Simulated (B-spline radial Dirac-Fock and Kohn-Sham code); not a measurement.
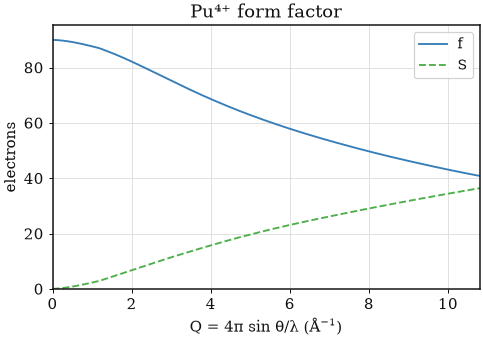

The X-ray form factor f and the incoherent scattering function S against Q. The figure is for Pu⁴⁺ in the configuration [Rn] 5f3 6d1, which is not the ground configuration. Computed with a B-spline radial code: the spherical Dirac–Fock density (average of configuration), S by Waller and Hartree.

What can be read from it?

f starts at 90, the number of electrons, falls to half near Q = 9.43 Å⁻¹, and is 58.3 at Q = 5.91 Å⁻¹ and 35.1 at Q = 13.2 Å⁻¹. S rises from 0 to 22.8 at Q = 5.91 Å⁻¹ and tends to 90. The initial fall is set by Σ⟨r²⟩ = 49.7 bohr².
